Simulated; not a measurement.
## B chain started as a strip of triangles: period, moment and channels by functional

Wanted: the relaxed geometry and the open channels of the B chain started as a strip of triangles, by several methods.

Calculated with an electronic-structure code; DFT PBE, plane waves, PAW; relaxation of a chain's period, in the first sound run; inputs show where later runs differ.

**1. The structure**

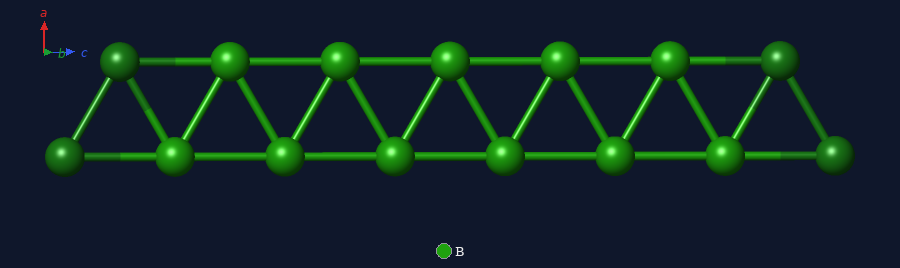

The cell as given, from the side, with the c axis across the page (boron green). 1×1×5 cells are drawn. Some periodic images of atoms are drawn too.

The cell holds 2 atoms: 2 B. Its edges and angles: a = 9.000 Å, b = 7.500 Å, c = 1.644 Å, α = 90.0°, β = 90.0°, γ = 90.0°. Vacuum lies along a and b. The structure's axis is c.

**2. The relaxed wire, level PBE, cutoff 420 eV**

Band widths follow the bond lengths, so the chain is relaxed first. The atoms and the third cell vector are free; the box across stays fixed as vacuum. Moments are seeded so that a magnetic state can form if it lies lower. A Fermi-Dirac smearing is set since the result may be a metal. The pressure printed is a third of the stress's trace over the whole box, vacuum included; only the stress along the axis is relaxed.

input.yaml

```yaml
crystal:
  lattice:
    - [9.0, 0.0, 0.0]
    - [0.0, 7.5, 0.0]
    - [0.0, 0.0, 1.64388]
  atoms:
    - { symbol: B, position: [0.421973333, 0.5, 0.0], spin: 0.3 }
    - { symbol: B, position: [0.578026667, 0.5, 0.5], spin: 0.3 }
magnetization:
  spin_polarized: true
kpoints:
  mp_grid: { grid: [1, 1, 49] }
scf:
  occupations: { method: fermi_dirac, width: 0.05 }
hamiltonian:
  xc: pbe
relax:
  cell: { fix: [a, b, alpha, beta, gamma] }
  max_steps: 60
```

Run with:

```
$ dft run input.yaml --threads 4 --pin off --max-ram 8192MiB --backend cpu --events-out ev --progress --plain --runs-dir out
```

Numbers of over 12 decimals in the logs are rounded to 6 here.

The program printed:

```text
Engine: dft, aarch64-unknown-linux-gnu
Pseudopotentials: kind: paw
Pseudopotential: B, paw, valence charge 3, recommended cutoff 420 eV (normal), B.paw
Functional definition: PBE
  parameter kappa = 0.804
  parameter beta = 0.066725
  exchange = pbe_x(kappa = kappa, mu = beta*pi^2/3)
  correlation = pbe_c(beta = beta)
Crystal: 2 atoms, lattice volume = 110.962 Å³
Basis set: ecut = 420 eV, 2187 PW (Γ), exchange–correlation on 128×108×24 points (8 copies of the dense FFT grid, shifted against one another)
Bands: 8, of which v1, the nominal top of the filled ones, is band 3 counted from 1 (2 counted from 0)
Symmetry: 8 space group operations
Space group: Pmma (ITA 51), of the structure as read, at distance tolerance 4.8e-5 Å
Magnetic group: BNS 51.289 (UNI 387), of the structure as read, at distance tolerance 4.8e-5 Å
k-points: 25 of 49
Non-local potential: B, projectors of the file, l = 0: 2, l = 1: 2, l = 2: 1
PAW form: soft (Blöchl's): semilocal exchange-correlation on the pseudo side does not see the compensation charge
PAW one-centre angular grid: B, 110 points (default); XC on 64 Gauss nodes
Initial density: superposition of atomic densities (neutral atoms: chi_scale 0, normalization atom)
Starting moments: Σ|m| = 0.6 μB on 2 of 2 sites
Initial wavefunctions: pseudopotential atomic-orbital guess
Functional: x = pbe(κ = 0.804, μ = 0.219515), c = pbe(β = 0.066725)
SCF iter   1: F=—  HF=-312.183816 eV  |F-HF|=—  |Δ(HF+E_count)|=         —  Δρ=2.69e-2 (↑1.99e-2 ↓2.69e-2)  dr2=3.99e0  dr2_m=4.39e-2  M=0.084 μB ∫|m|=0.084 μB  β_m=0.30  ethr=3.10e-3  ⟨swp⟩=6.6  Hψ=3355  notcnv=0
preconditioner: auto → LDOS  [metal: Δε(μ)=0.016 eV  Ē_g=12.370 eV  σ=0.050 eV  W_gap=0.08  n_scr=16 (ndim 8)  ℏωp=7.7 eV  f_vac=0.589  D(μ)=0.43/eV (n_scr^D=4)]
spin=Collinear: LDOS preconditioning applied to the charge; magnetization (m = ρ↑ − ρ↓) channel mixes plain (no charge-response kernel on spin).
SCF iter   2: F=—  HF=-311.060021 eV  |F-HF|=—  |Δ(HF+E_count)|=    1.12e0  Δρ=1.74e-2 (↑1.23e-2 ↓1.74e-2)  dr2=1.50e0  dr2_m=2.53e-2  M=0.048 μB ∫|m|=0.049 μB  β_m=0.30  ethr=3.10e-3  ⟨swp⟩=3.1  Hψ=1218  notcnv=0  defer=28
preconditioner: auto → none  [insulator: Δε(μ)=0.328 eV  Ē_g=12.258 eV  σ=0.050 eV  W_gap=0.52  n_scr=16 (ndim 8)  ℏωp=8.0 eV  f_vac=0.606  D(μ)=0.47/eV (n_scr^D=4)  ε∞_Penn≈1.4]
SCF iter   3: F=—  HF=-310.408102 eV  |F-HF|=—  |Δ(HF+E_count)|=   6.52e-1  Δρ=5.20e-3 (↑4.89e-3 ↓5.20e-3)  dr2=4.73e-2  dr2_m=1.27e-2  M=0.040 μB ∫|m|=0.041 μB  β_m=0.30  ethr=3.10e-3  ⟨swp⟩=4.2  Hψ=1073  notcnv=0  defer=28
SCF iter   4: F=—  HF=-310.426911 eV  |F-HF|=—  |Δ(HF+E_count)|=   1.88e-2  Δρ=2.99e-3 (↑2.39e-3 ↓2.99e-3)  dr2=4.21e-3  dr2_m=6.38e-3  M=0.038 μB ∫|m|=0.039 μB  β_m=0.30  ethr=7.88e-4  ⟨swp⟩=2.8  Hψ=885  notcnv=0  defer=30
SCF iter   5: F=—  HF=-310.432564 eV  |F-HF|=—  |Δ(HF+E_count)|=   5.65e-3  Δρ=1.92e-3 (↑1.92e-3 ↓1.88e-3)  dr2=7.48e-4  dr2_m=3.34e-3  M=0.034 μB ∫|m|=0.034 μB  β_m=0.30  ethr=7.01e-5  ⟨swp⟩=3.0  Hψ=828  notcnv=0  defer=29
SCF iter   6: F=—  HF=-310.436574 eV  |F-HF|=—  |Δ(HF+E_count)|=   4.01e-3  Δρ=1.35e-3 (↑1.31e-3 ↓1.35e-3)  dr2=1.89e-5  dr2_m=1.79e-3  M=0.029 μB ∫|m|=0.029 μB  β_m=0.30  ethr=1.25e-5  ⟨swp⟩=2.3  Hψ=680  notcnv=0  defer=29
SCF iter   7: F=—  HF=-310.437739 eV  |F-HF|=—  |Δ(HF+E_count)|=   1.17e-3  Δρ=9.95e-4 (↑9.95e-4 ↓9.81e-4)  dr2=3.45e-6  dr2_m=9.92e-4  M=0.024 μB ∫|m|=0.025 μB  β_m=0.30  ethr=3.15e-7  ⟨swp⟩=2.3  Hψ=676  notcnv=0  defer=29
Mixer restart at iter 7: flushing history
spin-set hold released at iteration 7 (site moments contracting): the magnetisation degrees of freedom join the quasi-Newton model from the next iteration; the mixer history was flushed
SCF iter   8: F=—  HF=-310.438384 eV  |F-HF|=—  |Δ(HF+E_count)|=   6.44e-4  Δρ=7.48e-4 (↑7.48e-4 ↓7.41e-4)  dr2=1.20e-6  dr2_m=5.64e-4  M=0.020 μB ∫|m|=0.020 μB  β_m=0.65  ethr=5.75e-8  ⟨swp⟩=2.0  Hψ=527  notcnv=0  defer=29
SCF iter   9: F=—  HF=-310.439320 eV  |F-HF|=—  |Δ(HF+E_count)|=   9.36e-4  Δρ=7.84e-5 (↑7.84e-5 ↓7.64e-5)  dr2=4.83e-7  dr2_m=6.04e-6  M=0.003 μB ∫|m|=0.003 μB  β_m=0.82  ethr=2.01e-8  ⟨swp⟩=3.2  Hψ=782  notcnv=0  defer=29
SCF iter  10: F=—  HF=-310.439354 eV  |F-HF|=—  |Δ(HF+E_count)|=   3.46e-5  Δρ=2.47e-5 (↑2.47e-5 ↓2.47e-5)  dr2=7.47e-7  dr2_m=5.58e-7  M=0.001 μB ∫|m|=0.001 μB  β_m=0.88  ethr=8.05e-9  ⟨swp⟩=3.5  Hψ=676  notcnv=0  defer=29
SCF iter  11: F=—  HF=-310.439356 eV  |F-HF|=—  |Δ(HF+E_count)|=   1.57e-6  Δρ=9.29e-6 (↑9.29e-6 ↓8.40e-6)  dr2=5.70e-7  dr2_m=3.05e-8  M=0.000 μB ∫|m|=0.000 μB  β_m=0.73  ethr=8.05e-9  ⟨swp⟩=2.3  Hψ=555  notcnv=0  defer=29
SCF iter  12: F=—  HF=-310.439356 eV  |F-HF|=—  |Δ(HF+E_count)|=   1.28e-7  Δρ=1.60e-6 (↑1.48e-6 ↓1.60e-6)  dr2=1.37e-10  dr2_m=2.40e-9  M=0.000 μB ∫|m|=0.000 μB  β_m=0.86  ethr=1.67e-9  ⟨swp⟩=2.9  Hψ=1348  notcnv=0
SCF iter  13: F=—  HF=-310.439356 eV  |F-HF|=—  |Δ(HF+E_count)|=   8.03e-9  Δρ=3.31e-7 (↑3.20e-7 ↓3.31e-7)  dr2=3.94e-11  dr2_m=1.03e-10  M=0.000 μB ∫|m|=0.000 μB  β_m=0.90  ethr=2.28e-12  ⟨swp⟩=3.4  Hψ=914  notcnv=0
SCF iter  14: F=-310.439356 eV  HF=-310.439356 eV  |F-HF|=6.48e-12  |Δ(HF+E_count)|=  3.20e-10  Δρ=7.77e-8 (↑7.77e-8 ↓5.93e-8)  dr2=4.33e-12  dr2_m=4.25e-12  M=-0.000 μB ∫|m|=0.000 μB  ethr=1.00e-12  ⟨swp⟩=2.8  Hψ=795  notcnv=0
WARN: the starting moments were not kept: the SCF closed with an absolute magnetisation of 2.5e-6 μB, where they sum to 0.6 μB in size (2 sites). That is at most 0.1 of that sum. Measured as dr2_m measures the in/out step, that magnetisation stands 1.1e-12 eV from none, at or under the dr2_threshold of 1.0e-7 eV: it is no larger than a step whose dr2_m would equal this threshold. The system may hold no moment; this S [...]
SCF 1 converged in 14 iterations: F = -310.439356 eV  dr2 = 4.33e-12
  greatest PAW one-centre occupation: 0.561 electrons in one spin orbital (limit 2), on the B atom at site 1 (counted from 0), in its partial waves of l = 0
relax step   1: F+E_penalty+E_count = -310.43935574 eV  Δ(F+E_penalty+E_count) = +0.000e0 eV  max|allowed force component| = 1.278e0 eV/Å  Δτ_max = 0.0000 Å  P = -0.031 GPa  Ω = 110.962 Å³  fix = [a, b, alpha, beta, gamma]  reactions: a +2.553, b +0.040 GPa  (14 SCF iters, dr2 threshold 1.00e-7 eV, accepted)
Crystal: 2 atoms, lattice volume = 109.649 Å³
Basis set: ecut = 420 eV, 2159 PW (Γ), exchange–correlation on 128×108×24 points (8 copies of the dense FFT grid, shifted against one another)
Initial density: handed on by an earlier stage of this run
Starting moments: Σ|m| = 0.6 μB on 2 of 2 sites; this step starts from the density that it was given
[...]
SCF iter   4: F=—  HF=-310.515462 eV  |F-HF|=—  |Δ(HF+E_count)|=   3.16e-5  Δρ=5.07e-5 (↑4.22e-5 ↓5.07e-5)  dr2=3.13e-6  dr2_m=8.63e-7  M=0.001 μB ∫|m|=0.001 μB  β_m=0.76  ethr=3.80e-6  ⟨swp⟩=1.9  Hψ=496  notcnv=0
SCF iter   5: F=—  HF=-310.515466 eV  |F-HF|=—  |Δ(HF+E_count)|=   3.36e-6  Δρ=1.45e-5 (↑1.31e-5 ↓1.45e-5)  dr2=4.56e-7  dr2_m=1.08e-7  M=0.000 μB ∫|m|=0.000 μB  β_m=0.74  ethr=3.33e-9  ⟨swp⟩=5.1  Hψ=1195  notcnv=0
iter 6 did not close the SCF: its close was put off for a magnetic moment that had not settled (scf_convergence_deferred on its scf_iter line)
SCF iter   6: F=-310.515466 eV  HF=-310.515466 eV  |F-HF|=7.60e-8  |Δ(HF+E_count)|=   6.16e-8  Δρ=6.53e-6 (↑6.30e-6 ↓6.53e-6)  dr2=5.10e-9  dr2_m=3.92e-8  M=0.000 μB ∫|m|=0.000 μB  β_m=0.87  ethr=3.33e-9  ⟨swp⟩=4.1  Hψ=1067  notcnv=0
iter 7 did not close the SCF: its close was put off for a magnetic moment that had not settled (scf_convergence_deferred on its scf_iter line)
SCF iter   7: F=-310.515466 eV  HF=-310.515466 eV  |F-HF|=7.52e-9  |Δ(HF+E_count)|=   1.21e-7  Δρ=2.05e-6 (↑2.01e-6 ↓2.05e-6)  dr2=6.30e-11  dr2_m=4.09e-9  M=0.000 μB ∫|m|=0.000 μB  β_m=0.93  ethr=8.49e-11  ⟨swp⟩=1.6  Hψ=1262  notcnv=0
iter 8 did not close the SCF: its close was put off for a magnetic moment that had not settled (scf_convergence_deferred on its scf_iter line)
SCF iter   8: F=-310.515466 eV  HF=-310.515466 eV  |F-HF|=7.24e-11  |Δ(HF+E_count)|=   1.35e-8  Δρ=2.25e-7 (↑2.00e-7 ↓2.25e-7)  dr2=2.81e-12  dr2_m=4.39e-11  M=0.000 μB ∫|m|=0.000 μB  β_m=0.97  ethr=1.05e-12  ⟨swp⟩=1.0  Hψ=1324  notcnv=0
SCF iter   9: F=-310.515466 eV  HF=-310.515466 eV  |F-HF|=5.68e-13  |Δ(HF+E_count)|=  1.23e-10  Δρ=2.07e-8 (↑2.07e-8 ↓1.63e-8)  dr2=2.32e-14  dr2_m=3.35e-13  M=0.000 μB ∫|m|=0.000 μB  ethr=1.00e-12  ⟨swp⟩=1.0  Hψ=1154  notcnv=0
the starting moments were not kept: the SCF closed with an absolute magnetisation of 3.9e-7 μB, where they sum to 0.6 μB in size (2 sites). That is at most 0.1 of that sum. Measured as dr2_m measures the in/out step, that magnetisation stands 4.4e-14 eV from none, at or under the dr2_threshold of 2.0e-7 eV: it is no larger than a step whose dr2_m would equal this threshold.
SCF 3 converged in 9 iterations: F = -310.515466 eV  dr2 = 2.32e-14
  greatest PAW one-centre occupation: 0.567 electrons in one spin orbital (limit 2), on the B atom at site 1 (counted from 0), in its partial waves of l = 0
relax step   3: F+E_penalty+E_count = -310.51546581 eV  Δ(F+E_penalty+E_count) = -2.773e-2 eV  max|allowed force component| = 5.720e-2 eV/Å  Δτ_max = 0.0303 Å  P = -0.004 GPa  Ω = 108.516 Å³  energy of the carried Pulay correction = +7.469e-4 eV  fix = [a, b, alpha, beta, gamma]  reactions: a -0.164, b +0.052 GPa  (9 SCF iters, dr2 threshold 2.00e-7 eV, accepted)
[...]
relax step   4: F+E_penalty+E_count = -310.51558908 eV  Δ(F+E_penalty+E_count) = -1.233e-4 eV  max|allowed force component| = 9.690e-3 eV/Å  Δτ_max = 0.0019 Å  P = -0.007 GPa  Ω = 108.602 Å³  energy of the carried Pulay correction = +7.202e-4 eV  fix = [a, b, alpha, beta, gamma]  reactions: a -0.059, b +0.051 GPa  (7 SCF iters, dr2 threshold 2.00e-7 eV, accepted)
Initial wavefunctions: pseudopotential atomic-orbital guess (no wavefunctions were taken with the density)
iter 1 solved again at ethr=5.13e-7 eV; its pass at ethr=3.10e-3 eV (dr2=3.08e-5 eV) is discarded
SCF iter   1: F=—  HF=-310.514924 eV  |F-HF|=—  |Δ(HF+E_count)|=         —  Δρ=2.03e-5 (↑2.03e-5 ↓2.03e-5)  dr2=1.72e-7  dr2_m=1.18e-11  M=-0.000 μB ∫|m|=0.000 μB  β_m=0.30  ethr=5.13e-7  ⟨swp⟩=3.3  Hψ=4362  notcnv=0
preconditioner: auto → none  [insulator: Δε(μ)=0.444 eV  Ē_g=12.419 eV  σ=0.050 eV  W_gap=0.53  n_scr=16 (ndim 8)  ℏωp=8.7 eV  f_vac=0.651  D(μ)=0.45/eV (n_scr^D=4)  ε∞_Penn≈1.5]
SCF iter   2: F=—  HF=-310.514925 eV  |F-HF|=—  |Δ(HF+E_count)|=   1.52e-7  Δρ=1.43e-5 (↑1.43e-5 ↓1.43e-5)  dr2=8.56e-8  dr2_m=8.30e-12  M=-0.000 μB ∫|m|=0.000 μB  β_m=0.65  ethr=2.86e-9  ⟨swp⟩=2.3  Hψ=512  notcnv=0
SCF iter   3: F=—  HF=-310.514925 eV  |F-HF|=—  |Δ(HF+E_count)|=   3.93e-7  Δρ=3.03e-7 (↑3.03e-7 ↓2.93e-7)  dr2=4.13e-10  dr2_m=9.52e-13  M=-0.000 μB ∫|m|=0.000 μB  β_m=0.59  ethr=1.43e-9  ⟨swp⟩=2.7  Hψ=554  notcnv=0
SCF iter   4: F=-310.514925 eV  HF=-310.514925 eV  |F-HF|=1.17e-11  |Δ(HF+E_count)|=  9.38e-10  Δρ=1.00e-7 (↑1.00e-7 ↓9.22e-8)  dr2=1.43e-11  dr2_m=5.43e-13  M=-0.000 μB ∫|m|=0.000 μB  ethr=1.00e-12  ⟨swp⟩=4.7  Hψ=1650  notcnv=0
the starting moments were not kept: the SCF closed with an absolute magnetisation of 1.1e-6 μB, where they sum to 0.6 μB in size (2 sites). That is at most 0.1 of that sum. Measured as dr2_m measures the in/out step, that magnetisation stands 3.6e-13 eV from none, at or under the dr2_threshold of 2.0e-11 eV: it is no larger than a step whose dr2_m would equal this threshold.
SCF 5 converged in 4 iterations: F = -310.514925 eV  dr2 = 1.43e-11
relax step   5: F+E_penalty+E_count = -310.51492493 eV  Δ(F+E_penalty+E_count) = +6.641e-4 eV  max|allowed force component| = 9.543e-3 eV/Å  Δτ_max = 0.0000 Å  P = -0.016 GPa  Ω = 108.602 Å³  fix = [a, b, alpha, beta, gamma]  reactions: a -0.060, b +0.037 GPa  stress off target by 2.62e-2 GPa on what of the cell is left free  SCF on the basis re-selected at this cell (its energy is not comparable with the rows above)  (4 SCF iters)
basis re-selected at this cell: Δ(F+E_penalty+E_count) = +6.641e-4 eV, ΔP = -0.009 GPa vs the last step (what re-selecting the basis moved, of the pressure what is left beyond the Pulay correction that the steps carried, after the strain that the cell walked since its last selection, with what the two solves' SCF thresholds leave and, on support functions, any second-order correction that the steps lacked; it is no m [...]
SCF converged after 4 iterations
Magnetization: -0.0000 μB (3.0000 up, 3.0000 down)
Absolute magnetization: 0.0000 μB (∫|ρ↑−ρ↓|, with the PAW one-centre terms)
Spin contamination: 0.0000 ħ² per cell (⟨S²⟩ above its minimum at these occupations)
Per-site moments (μB) at R_I (Å): [(-1.4708355202122994e-7, 0.663681), (-1.4708355201220388e-7, 0.663681)]
Free energy (F): -310.514925 eV
Harris-Foulkes:  -310.514925 eV  (|F-HF|=1.17e-11)
Internal energy: -310.511556 eV  (E = F + TS)
E sigma→0 (E₀):  -310.513241 eV
Entropy (-TS):   -0.003368 eV (-1.684 meV/atom)
Fermi energy:    -3.366830 eV
--- Per-component energies (eV) ---
  E_band       = -54.616293
  E_kinetic    = 94.320528
  E_local      = -537.453697  (includes V_loc(G=0)·N_el)
  E_nonlocal   = 24.672812
  E_hartree    = 221.337483
  E_xc         = -62.191328
  E_vxc        = -73.306400  (∫ρ·V_xc dr)
  E_paw        = -157.376265  (= ΣΔE_a)
  E_vpaw       = -5.524457  (= ΣTr[D̂ρ^β])
  E_aug_tail   = -0.000006  (compensation charges beyond the density's cutoff)
  E_ewald      = 106.178917
  E_smearing   = -0.003368  (= −TS)
  E_closure    = 0.000000  (closes the sum)
  Σ components = -310.514925   (vs F -310.514925, Δ=0.00e0)
--- Forces (eV/Å), atoms counted from 1 ---
  atom   1  B      0.00954315     0.00000000     0.00000000
  atom   2  B     -0.00954315     0.00000000     0.00000000
  max |Σ_I F_I| component: 1.73e-18 eV/Å
--- Stress (GPa, compression-positive) ---
       -0.059647       0.000000       0.000000
        0.000000       0.036659       0.000000
        0.000000       0.000000      -0.026191
  P = ⅓ Tr σ = -0.0164 GPa (-0.164 kbar)
--- Relaxed structure (4 steps of the walk, 4 accepted, 1 SCFs on fresh bases) ---
  F+E_penalty+E_count = -310.51492493 eV   max|allowed force component| = 9.543e-3 eV/Å   (the final SCF, on the basis selected at the relaxed cell)
  cell:  # Å, volume = 108.6024 Å³
    - [9.0, 0.0, 0.0]
    - [0.0, 7.5, 0.0]
    - [0.0, 0.0, 1.608924]
  atoms:
    - { symbol: B, position: [0.417167, 0.5, 0.0] }
    - { symbol: B, position: [0.582833, 0.5, 0.5] }
```

The job ended after 5.6 s (4 threads of Arm Neoverse V1, shared host; peak memory 0.35 GiB; 20 s of CPU time).

Relaxation path:

| step | energy less that of the first step (eV) | largest force component (eV/Å) | pressure (GPa) | volume (Å³) |
| --- | --- | --- | --- | --- |
| 1 | 0.0000 | 1.2784 | -0.03 | 110.96 |
| 2 | -0.0484 | 0.8673 | 0.21 | 109.65 |
| 3 | -0.0761 | 0.0572 | 0.00 | 108.52 |
| 4 | -0.0762 | 0.0097 | -0.01 | 108.60 |
| 5* | -0.0756 | 0.0095 | -0.02 | 108.60 |

Relaxation steps marked * repeat the geometry before them on a plane-wave basis chosen anew for their cell, so energy and pressure can jump there.

The run keeps the 8 symmetry operations that it works with, so distortions that break them were not tested.

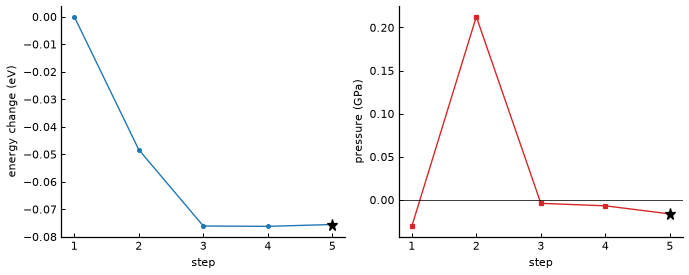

Energy and pressure along the relaxation. Stars mark steps on a basis chosen anew.

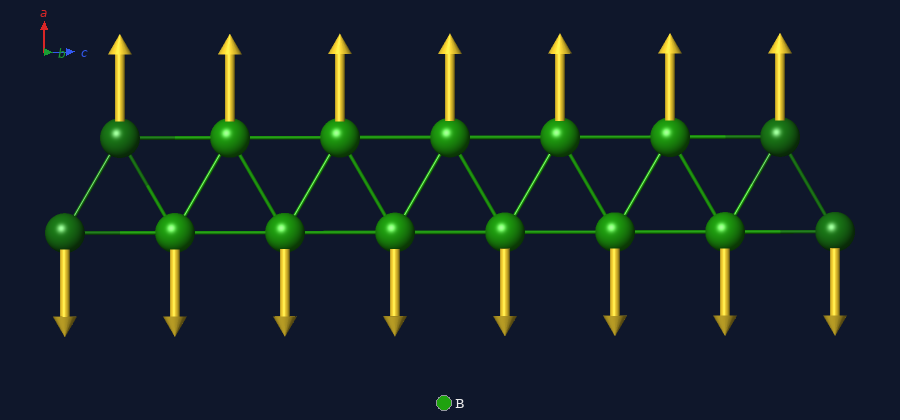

Displacements in the relaxation, exaggerated, measured against the changing cell; the longest in the cell stands for 0.04 Å. 1×1×5 cells are drawn. Some periodic images of atoms are drawn too.

| cell as run | before | after | change |
| --- | --- | --- | --- |
| c (Å) | 1.644 | 1.609 | -2.1 % |

The atoms that moved most (Å, along periodic axes as changes of fractional coordinates times the final cell, across vacuum about the mean position):

| atom | dx | dy | dz | length |
| --- | --- | --- | --- | --- |
| B1 | -0.043 | 0.000 | 0.000 | 0.043 |
| B2 | 0.043 | 0.000 | 0.000 | 0.043 |

Final coordinates:

```cif
data_structure
_symmetry_space_group_name_H-M 'P 1'
_symmetry_Int_Tables_number 1
_cell_length_a 9.0000
_cell_length_b 7.5000
_cell_length_c 1.6089
_cell_angle_alpha 90.000
_cell_angle_beta 90.000
_cell_angle_gamma 90.000
_cell_volume 108.60
loop_
_atom_site_label
_atom_site_type_symbol
_atom_site_fract_x
_atom_site_fract_y
_atom_site_fract_z
_atom_site_occupancy
B1 B 0.41717 0.50000 0.00000 1
B2 B 0.58283 0.50000 0.50000 1
```

Numbers from this step:

| Property | Result |
| --- | --- |
| energy at zero smearing | -310.5132 eV |
| cell length along the wire | 1.609 Å |

The cell's length comes to 1.609 Å with no moment.

(Part 1 of 3 ends here.)

[Logs are printed without paths, hosts, clocks, repeated set-up lines and the standing remarks that a program may print on its own settings, such as how far it seeks lower states.]

[Hosts, paths, dates, database ids (printed as entryN), source tags and the programs' standing remarks are cut or masked in the printed files.]
